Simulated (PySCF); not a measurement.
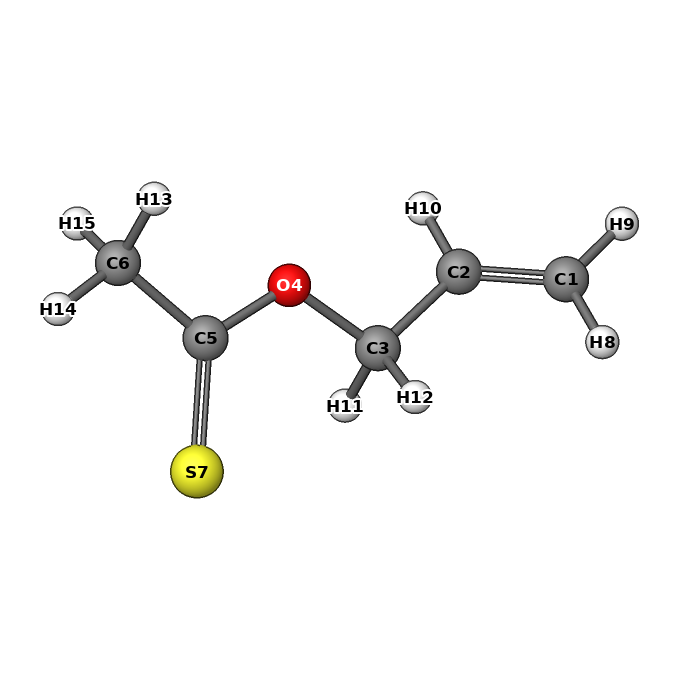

The questions are on isotropic NMR shieldings of the C atoms. Geometry: an end point of a reaction path computed with GFN2-xTB. Properties computed with GIAO PBE0/pcSseg-1 NMR shielding, non-relativistic, gas phase (PySCF 2.14.0).

Q: Which C atom is the most shielded (lowest chemical shift)?

A: C6 (151.0 ppm).

Q: Which C atom is the least shielded (highest chemical shift)?

A: C5 (−42.2 ppm).

Q: How wide is the range of C shifts?

A: 193.2 ppm.

Give the isotropic NMR shieldings of the C atoms atom by atom.

```tsv
atom	σ (ppm)
C1	62.4
C2	44.3
C3	107.7
C5	−42.2
C6	151.0
```

Timing: the PBE0/pcSseg-1 NMR shielding run behind this (15 atoms in its input) took 16 s of wall time on one thread of Intel Xeon 6975P-C, with a peak memory of 0.75 GiB. The host was shared, so the time is rough.
